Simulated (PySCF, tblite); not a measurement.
# C6H5ClO: changes of charge, part 2 of 2

tblite 0.8.0 and PySCF 2.14.0. Atoms count from 0.

### 10 Geometry optimisation at PBE0-D3(BJ)/def2-SVP

This step treats C₆H₅ClO+ (doublet), labelled `O[C]1C=C(Cl)C=C[CH+]1` (the label fixes atoms and charge, not where charge and spin sit).

What the job is given:

```
{"job": {"xc": "PBE0", "basis": "def2-SVP", "d3": "d3bj", "grid": 1, "kind": "geom"}, "charge": 1, "multiplicity": 2}
O     -2.081147    -1.336242    -0.162577
C     -0.984218    -0.626384    -0.078478
C     -0.985573     0.801710    -0.168655
C      0.197447     1.506737    -0.076874
C      1.397294     0.834651     0.103920
C      1.405992    -0.586642     0.196483
Cl     2.898944    -1.369900     0.415930
C      0.230118    -1.303293     0.107537
H     -2.895969    -0.822540    -0.294941
H     -1.923205     1.322930    -0.308983
H      0.189844     2.583782    -0.146980
H      2.328491     1.376509     0.176107
H      0.214892    -2.379898     0.175067
```

Log:

```text
step   0  E = -765.90464954  max force = 0.014124
step   1  E = -765.90494011  max force = 0.003318
step   2  E = -765.90588181  max force = 0.002222
step   3  E = -765.90595876  max force = 0.008005
step   4  E = -765.90618433  max force = 0.002821
step   5  E = -765.90618862  max force = 0.001918
step   6  E = -765.90623867  max force = 0.000373
step   7  E = -765.90623804  max force = 0.000450
step   8  E = -765.90624033  max force = 0.000102
optimisation converged
```

Run time: 88 s. Hardware: 1 thread of Intel Xeon 6975P-C, shared host.

Step by step:

| step | energy from step 0 (eV) | largest force component (eV/Å) |
| --- | --- | --- |
| 0 | 0.0000 | 0.7263 |
| 1 | -0.0079 | 0.1706 |
| 2 | -0.0335 | 0.1143 |
| 3 | -0.0356 | 0.4116 |
| 4 | -0.0418 | 0.1451 |
| 5 | -0.0419 | 0.0986 |
| 6 | -0.0432 | 0.0192 |
| 7 | -0.0432 | 0.0231 |
| 8 | -0.0433 | 0.0052 |

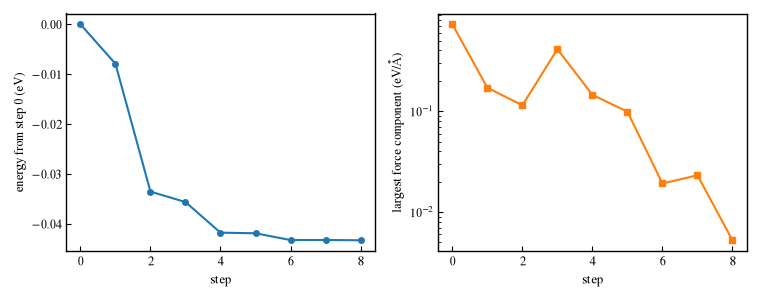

Energy and largest force along the relaxation.

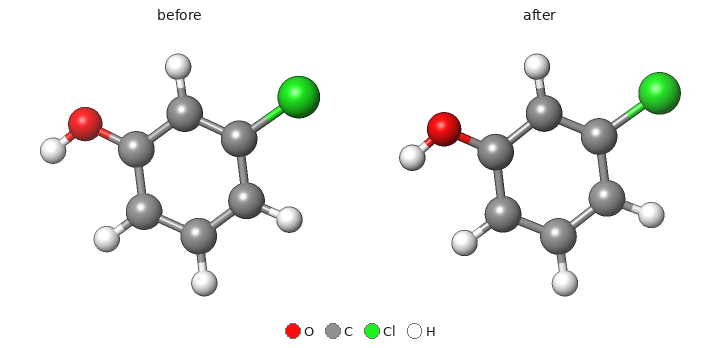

The geometry before (left) and after (right).

Distances of close pairs at the start and the end, largest changes first:

| bond | before (Å) | after (Å) | change (Å) |
| --- | --- | --- | --- |
| C3–C4 | 1.387 | 1.404 | +0.017 |
| C4–C5 | 1.424 | 1.439 | +0.015 |
| C4–H11 | 1.080 | 1.093 | +0.013 |
| C3–H10 | 1.079 | 1.092 | +0.012 |
| C7–H12 | 1.079 | 1.091 | +0.012 |
| C2–H9 | 1.082 | 1.094 | +0.012 |
| C1–C2 | 1.431 | 1.443 | +0.012 |
| C1–C7 | 1.403 | 1.413 | +0.010 |

The end geometry stands in the next job.

| at the end point | value |
| --- | --- |
| point group (found at 0.08 Å tolerance) | Cs |
| rotational constants (GHz, main isotopes) | 3.458, 1.212, 0.898 |
| ⟨S²⟩ | 0.771 |

### 11 Harmonic vibrations (C₆H₅ClO+ (doublet), O[C]1C=C(Cl)C=C[CH+]1): PBE0-D3(BJ)/def2-SVP

What the job is given:

```
{"job": {"xc": "PBE0", "basis": "def2-SVP", "d3": "d3bj", "grid": 2, "kind": "hessian"}, "charge": 1, "multiplicity": 2}
O     -1.870130    -1.331390    -0.890696
C     -0.883842    -0.624501    -0.422401
C     -0.935987     0.817051    -0.389031
C      0.132384     1.521275     0.116044
C      1.258630     0.830801     0.591829
C      1.301329    -0.607118     0.553724
Cl     2.689732    -1.371327     1.144578
C      0.244161    -1.330273     0.053152
H     -2.619093    -0.797736    -1.203733
H     -1.824752     1.331907    -0.765879
H      0.110841     2.612288     0.149909
H      2.118006     1.370461     0.997224
H      0.251042    -2.420533     0.013298
```

Log:

```text
coarse grid: 12328 points
cycle   1  E = -765.7363569339  dE =  1.701e+00  |g| = 4.076e-01  |ddm| = 3.239e+00
cycle   2  E = -765.6130399041  dE =  1.233e-01  |g| = 6.942e-01  |ddm| = 1.139e+00
cycle   3  E = -765.8062381365  dE = -1.932e-01  |g| = 9.647e-02  |ddm| = 7.343e-01
cycle   4  E = -765.8100419681  dE = -3.804e-03  |g| = 5.216e-02  |ddm| = 1.768e-01
cycle   5  E = -765.8115164606  dE = -1.474e-03  |g| = 1.709e-02  |ddm| = 6.967e-02
cycle   6  E = -765.8116843368  dE = -1.679e-04  |g| = 7.776e-03  |ddm| = 2.501e-02
cycle   7  E = -765.8117394063  dE = -5.507e-05  |g| = 2.788e-03  |ddm| = 1.271e-02
cycle   8  E = -765.8117538719  dE = -1.447e-05  |g| = 1.541e-03  |ddm| = 8.543e-03
cycle   9  E = -765.8117572543  dE = -3.382e-06  |g| = 7.729e-04  |ddm| = 4.070e-03
final grid: 117064 points
cycle  10  E = -765.9062522684  dE = -1.886e-05  |g| = 5.922e-03  |ddm| = 2.568e-02
cycle  11  E = -765.9062228551  dE =  2.941e-05  |g| = 1.032e-02  |ddm| = 1.608e-02
cycle  12  E = -765.9062682640  dE = -4.541e-05  |g| = 1.065e-03  |ddm| = 1.036e-02
cycle  13  E = -765.9062688091  dE = -5.452e-07  |g| = 3.856e-04  |ddm| = 1.444e-03
cycle  14  E = -765.9062689112  dE = -1.021e-07  |g| = 1.337e-04  |ddm| = 5.885e-04
cycle  15  E = -765.9062689483  dE = -3.712e-08  |g| = 9.409e-05  |ddm| = 3.823e-04
cycle  16  E = -765.9062689679  dE = -1.954e-08  |g| = 5.322e-05  |ddm| = 3.513e-04
cycle  17  E = -765.9062689731  dE = -5.235e-09  |g| = 1.256e-05  |ddm| = 2.079e-04
cycle  18  E = -765.9062689734  dE = -3.395e-10  |g| = 8.597e-06  |ddm| = 5.775e-05
cycle  19  E = -765.9062689735  dE = -6.344e-11  |g| = 3.602e-06  |ddm| = 1.377e-05
converged SCF energy = -765.9062689735

mode    cm-1
  1     161.6
  2     189.5
  3     261.9
  4     386.3
  5     397.8
  6     458.0
  7     524.1
  8     557.3
  9     592.2
 10     638.9
 11     687.9
 12     790.7
 13     881.5
 14     915.5
 15     925.8
 16     993.0
 17    1006.6
 18    1094.1
 19    1114.3
 20    1153.8
 21    1174.4
 22    1281.7
 23    1383.8
 24    1443.8
 25    1478.9
 26    1542.8
 27    1556.9
 28    1659.6
 29    3216.6
 30    3237.3
 31    3249.1
 32    3251.4
 33    3782.4
ZPE 251.154  H(298)-E 271.094  G(298)-E 167.196 kJ/mol  S 348.48 J/(mol K)
```

It took 10 min on 1 thread of Intel Xeon 6975P-C, shared host; peak memory 2.4 GiB.

Zero-point energy 251.15 kJ/mol (xTB gave 236.79).

### 12 Single point (C6H5ClO): wB97X-D3(BJ)/ma-def2-TZVP

Geometry: PBE0-D3(BJ)/def2-SVP, that of another charge or spin state.

Settings changed since step 11:

```diff
@@ -1,2 +1,2 @@
-{"job": {"xc": "PBE0", "basis": "def2-SVP", "d3": "d3bj", "grid": 2, "kind": "hessian"}, "charge": 1, "multiplicity": 2}
+{"job": {"kind": "sp", "xc": "wB97X", "basis": "ma-def2-TZVP", "d3": "d3bj", "grid": 2}, "charge": 0, "multiplicity": 1}
 O     -1.870130    -1.331390    -0.890696
```

Log:

```text
coarse grid: 12328 points
cycle   1  E = -767.2557077052  dE =  1.860e+00  |g| = 6.130e-01  |ddm| = 4.108e+00
cycle   2  E = -767.2805881447  dE = -2.488e-02  |g| = 5.818e-01  |ddm| = 1.584e+00
cycle   3  E = -767.3376183069  dE = -5.703e-02  |g| = 6.722e-02  |ddm| = 6.362e-01
cycle   4  E = -767.3386074883  dE = -9.892e-04  |g| = 2.850e-02  |ddm| = 1.488e-01
cycle   5  E = -767.3388012579  dE = -1.938e-04  |g| = 8.300e-03  |ddm| = 6.151e-02
cycle   6  E = -767.3388193957  dE = -1.814e-05  |g| = 2.301e-03  |ddm| = 2.291e-02
cycle   7  E = -767.3388211203  dE = -1.725e-06  |g| = 8.738e-04  |ddm| = 1.321e-02
final grid: 117064 points
cycle   8  E = -767.3185038567  dE = -5.487e-05  |g| = 5.456e-03  |ddm| = 1.275e-01
cycle   9  E = -767.3185052618  dE = -1.405e-06  |g| = 3.652e-03  |ddm| = 1.216e-02
cycle  10  E = -767.3185070484  dE = -1.787e-06  |g| = 9.237e-04  |ddm| = 4.777e-03
cycle  11  E = -767.3185071844  dE = -1.360e-07  |g| = 1.442e-04  |ddm| = 9.857e-04
cycle  12  E = -767.3185071901  dE = -5.761e-09  |g| = 3.779e-05  |ddm| = 5.368e-04
converged SCF energy = -767.3185071901
```

It took 20 s on 1 thread of Intel Xeon 6975P-C, shared host; peak memory 1.4 GiB.

### 13 Single point (C₆H₅ClO+ (doublet), O[C]1C=C(Cl)C=C[CH+]1): wB97X-D3(BJ)/ma-def2-TZVP

Geometry: PBE0-D3(BJ)/def2-SVP.

Settings changed since step 12:

```diff
@@ -1,2 +1,2 @@
-{"job": {"kind": "sp", "xc": "wB97X", "basis": "ma-def2-TZVP", "d3": "d3bj", "grid": 2}, "charge": 0, "multiplicity": 1}
+{"job": {"kind": "sp", "xc": "wB97X", "basis": "ma-def2-TZVP", "d3": "d3bj", "grid": 2}, "charge": 1, "multiplicity": 2}
 O     -1.870130    -1.331390    -0.890696
```

Log:

```text
final grid: 117064 points
cycle   1  E = -766.9972859124  dE = -2.033e-02  |g| = 1.732e-01  |ddm| = 6.827e-01
cycle   2  E = -767.0033350720  dE = -6.049e-03  |g| = 1.385e-01  |ddm| = 3.228e-01
cycle   3  E = -767.0123167347  dE = -8.982e-03  |g| = 1.543e-02  |ddm| = 1.667e-01
cycle   4  E = -767.0125356005  dE = -2.189e-04  |g| = 8.332e-03  |ddm| = 2.344e-02
cycle   5  E = -767.0126883048  dE = -1.527e-04  |g| = 4.762e-03  |ddm| = 2.402e-02
cycle   6  E = -767.0127374158  dE = -4.911e-05  |g| = 2.012e-03  |ddm| = 1.056e-02
cycle   7  E = -767.0127535628  dE = -1.615e-05  |g| = 1.425e-03  |ddm| = 7.174e-03
cycle   8  E = -767.0127599063  dE = -6.343e-06  |g| = 8.160e-04  |ddm| = 4.366e-03
cycle   9  E = -767.0127640194  dE = -4.113e-06  |g| = 4.882e-04  |ddm| = 3.643e-03
cycle  10  E = -767.0127652036  dE = -1.184e-06  |g| = 3.522e-04  |ddm| = 1.829e-03
cycle  11  E = -767.0127659558  dE = -7.522e-07  |g| = 2.084e-04  |ddm| = 1.812e-03
cycle  12  E = -767.0127662527  dE = -2.969e-07  |g| = 1.568e-04  |ddm| = 8.451e-04
cycle  13  E = -767.0127664897  dE = -2.371e-07  |g| = 1.089e-04  |ddm| = 9.091e-04
cycle  14  E = -767.0127666597  dE = -1.700e-07  |g| = 5.831e-05  |ddm| = 1.038e-03
cycle  15  E = -767.0127667080  dE = -4.835e-08  |g| = 3.217e-05  |ddm| = 6.662e-04
cycle  16  E = -767.0127667152  dE = -7.131e-09  |g| = 1.982e-05  |ddm| = 2.089e-04
converged SCF energy = -767.0127667152
```

Run time: 58 s. Hardware: 1 thread of Intel Xeon 6975P-C, shared host; peak memory 1.5 GiB.

### 14 Single point (C6H5ClO): wB97X-D3(BJ)/ma-def2-TZVP in N,N-dimethylformamide

Geometry: PBE0-D3(BJ)/def2-SVP.

What the job is given:

```
{"job": {"kind": "sp", "xc": "wB97X", "basis": "ma-def2-TZVP", "d3": "d3bj", "grid": 2, "solvent": "N,N-dimethylformamide"}, "charge": 0, "multiplicity": 1}
O     -2.106049    -1.357125    -0.163793
C     -0.985241    -0.614074    -0.078002
C     -0.997385     0.782150    -0.165146
C      0.197890     1.491209    -0.071789
C      1.411630     0.834192     0.108593
C      1.403130    -0.558917     0.195594
Cl     2.899176    -1.403306     0.422841
C      0.224688    -1.291396     0.105177
H     -2.864641    -0.777008    -0.287550
H     -1.944492     1.311253    -0.306122
H      0.181430     2.581377    -0.141975
H      2.351781     1.381439     0.181045
H      0.229770    -2.379348     0.174138
```

Log:

```text
final grid: 117064 points
cycle   1  E = -767.3377764318  dE = -1.220e-03  |g| = 2.065e-02  |ddm| = 5.746e-01
cycle   2  E = -767.3378989456  dE = -1.225e-04  |g| = 1.390e-02  |ddm| = 1.546e-01
cycle   3  E = -767.3379461628  dE = -4.722e-05  |g| = 4.177e-03  |ddm| = 3.162e-02
cycle   4  E = -767.3379537430  dE = -7.580e-06  |g| = 1.529e-03  |ddm| = 3.072e-02
cycle   5  E = -767.3379548484  dE = -1.105e-06  |g| = 4.494e-04  |ddm| = 9.846e-03
cycle   6  E = -767.3379549399  dE = -9.152e-08  |g| = 1.768e-04  |ddm| = 1.359e-03
cycle   7  E = -767.3379549636  dE = -2.367e-08  |g| = 7.243e-05  |ddm| = 8.492e-04
cycle   8  E = -767.3379549687  dE = -5.078e-09  |g| = 3.296e-05  |ddm| = 3.477e-04
converged SCF energy = -767.3379549687
```

It took 20 s on 1 thread of Intel Xeon 6975P-C, shared host; peak memory 1.6 GiB.

### 15 Single point (C6H5ClO+ (doublet), O[C]1C=C(Cl)C=C[CH+]1): wB97X-D3(BJ)/ma-def2-TZVP in N,N-dimethylformamide

Geometry: PBE0-D3(BJ)/def2-SVP.

What the job is given:

```
{"job": {"kind": "sp", "xc": "wB97X", "basis": "ma-def2-TZVP", "d3": "d3bj", "grid": 2, "solvent": "N,N-dimethylformamide"}, "charge": 1, "multiplicity": 2}
O     -1.870130    -1.331390    -0.890696
C     -0.883842    -0.624501    -0.422401
C     -0.935987     0.817051    -0.389031
C      0.132384     1.521275     0.116044
C      1.258630     0.830801     0.591829
C      1.301329    -0.607118     0.553724
Cl     2.689732    -1.371327     1.144578
C      0.244161    -1.330273     0.053152
H     -2.619093    -0.797736    -1.203733
H     -1.824752     1.331907    -0.765879
H      0.110841     2.612288     0.149909
H      2.118006     1.370461     0.997224
H      0.251042    -2.420533     0.013298
```

Log:

```text
final grid: 117064 points
cycle   1  E = -767.1028917554  dE = -1.821e-03  |g| = 1.762e-02  |ddm| = 5.277e-01
cycle   2  E = -767.1031147922  dE = -2.230e-04  |g| = 1.245e-02  |ddm| = 1.586e-01
cycle   3  E = -767.1031961730  dE = -8.138e-05  |g| = 4.334e-03  |ddm| = 3.622e-02
cycle   4  E = -767.1032290992  dE = -3.293e-05  |g| = 2.528e-03  |ddm| = 3.414e-02
cycle   5  E = -767.1032435761  dE = -1.448e-05  |g| = 1.300e-03  |ddm| = 1.372e-02
cycle   6  E = -767.1032528044  dE = -9.228e-06  |g| = 1.002e-03  |ddm| = 5.117e-03
cycle   7  E = -767.1032621945  dE = -9.390e-06  |g| = 6.665e-04  |ddm| = 7.076e-03
cycle   8  E = -767.1032657960  dE = -3.601e-06  |g| = 4.275e-04  |ddm| = 3.704e-03
cycle   9  E = -767.1032680765  dE = -2.280e-06  |g| = 2.645e-04  |ddm| = 3.636e-03
cycle  10  E = -767.1032687199  dE = -6.434e-07  |g| = 1.572e-04  |ddm| = 1.743e-03
cycle  11  E = -767.1032689811  dE = -2.611e-07  |g| = 9.571e-05  |ddm| = 1.122e-03
cycle  12  E = -767.1032690652  dE = -8.419e-08  |g| = 4.732e-05  |ddm| = 6.963e-04
cycle  13  E = -767.1032690773  dE = -1.205e-08  |g| = 2.670e-05  |ddm| = 3.053e-04
cycle  14  E = -767.1032690808  dE = -3.459e-09  |g| = 1.701e-05  |ddm| = 1.377e-04
converged SCF energy = -767.1032690808
```

It took 49 s on 1 thread of Intel Xeon 6975P-C, shared host; peak memory 1.6 GiB.

### 16 Changes of charge: wB97X-D3(BJ)/ma-def2-TZVP

This step combines the energies above: geometries from PBE0-D3(BJ)/def2-SVP, zero-point and thermal terms from PBE0-D3(BJ)/def2-SVP.

What the job is given:

```
{"job": {"kind": "rx", "dirs": [1], "geom": {"xc": "PBE0", "basis": "def2-SVP", "d3": "d3bj", "grid": 1}, "hess": 1, "level": {"xc": "wB97X", "basis": "ma-def2-TZVP", "d3": "d3bj", "solvents": ["N,N-dimethylformamide"]}}, "charge": 0, "multiplicity": 1}
O     -2.106049    -1.357125    -0.163793
C     -0.985241    -0.614074    -0.078002
C     -0.997385     0.782150    -0.165146
C      0.197890     1.491209    -0.071789
C      1.411630     0.834192     0.108593
C      1.403130    -0.558917     0.195594
Cl     2.899176    -1.403306     0.422841
C      0.224688    -1.291396     0.105177
H     -2.864641    -0.777008    -0.287550
H     -1.944492     1.311253    -0.306122
H      0.181430     2.581377    -0.141975
H      2.351781     1.381439     0.181045
H      0.229770    -2.379348     0.174138
```

Output (the driver's rows laid out field by field):

```text
ionisation and electron attachment, wB97X-D3(BJ)/ma-def2-TZVP // PBE0-D3(BJ)/def2-SVP

row 1
  change                  oxidation
  charge                  1
  multiplicity            2
  vertical_ev             8.7519
  vertical_s2             0.779
  formula                 C6H5ClO
  smiles                  O[C]1C=C(Cl)C=C[CH+]1
  kept                    yes
  pieces                  1
  point_group             Cs
  adiabatic_electronic_ev 8.5638
  adiabatic_ev            8.5489
  free_energy_ev          8.5268
  s2                      0.779
  bonds_moved             0 1 1.347 1.301; 1 2 1.399 1.443; 4 5 1.396 1.439; 5 6 1.733 1.691
  spin_on                 4 C 0.473; 2 C 0.279; 1 C 0.174; 0 O 0.168
  charge_moved            4 C 0.172; 0 O 0.149; 6 Cl 0.149; 1 C 0.111
  vertical_back_ev        8.3196
  relaxation_parent_ev    0.2442
  relaxation_ion_ev       0.188
  reorganisation_ev       0.4322
  solution                solvent N,N-dimethylformamide, absolute_potential_v 6.3491, solvation_parent_kj -27.5, solvation_ion_kj -237.61
```

It took 23 min on 1 thread of Intel Xeon 6975P-C, shared host; peak memory 1.6 GiB.

Energy taken up on oxidation, or given off on reduction (eV; adiabatic with zero-point energy):

| change | product | vertical | adiabatic | free energy | reorganisation | ⟨S²⟩ |
| --- | --- | --- | --- | --- | --- | --- |
| oxidation (multiplicity 2) | O[C]1C=C(Cl)C=C[CH+]1 | 8.75 | 8.55 | 8.53 | 0.43 | 0.78 |

On oxidation to multiplicity 2 charge changes most on C4 (+0.17 e), O0 (+0.15 e), Cl6 (+0.15 e); the spin sits on C4 (0.47), C2 (0.28), C1 (0.17); the bond O0–C1 goes from 1.347 to 1.301 Å; the absolute potential is 6.35 V in N,N-dimethylformamide.

### 17 Outcome

This closing draws on all 2 parts.

```
                                     quantity                                value
    strongest single infrared mode (GFN2-xTB)                1285 cm⁻¹, 161 km/mol
                 zero-point energy (GFN2-xTB)                        57.7 kcal/mol
                                  point group                                   Cs
         rotational constants (main isotopes)                 3.46, 1.20, 0.89 GHz
        surface potential, least and greatest                   -0.96 V and 2.66 V
ionisation energy (wB97X-D3(BJ)/ma-def2-TZVP)  vertical 8.75 eV, adiabatic 8.55 eV
```

No mode is imaginary among the 33: a minimum at this level. The strongest single mode, at 1285 cm⁻¹, is spread over several atoms, C1, H10, H9, O0 among them. Unscaled tight-binding wavenumbers are off by several per cent, some by more. Its intensities can rank the bands wrongly. Relaxing lowered the energy by 0.028 eV in 2 steps; the close pair that moved most is C3–H10, from 1.079 to 1.093 Å (PBE0/def2-SVP). At wB97X-D3(BJ)/ma-def2-TZVP, relaxation with the zero-point term after oxidation moves the energy taken up from 8.75 eV (vertical) to 8.55 eV (adiabatic, with zero-point energy).
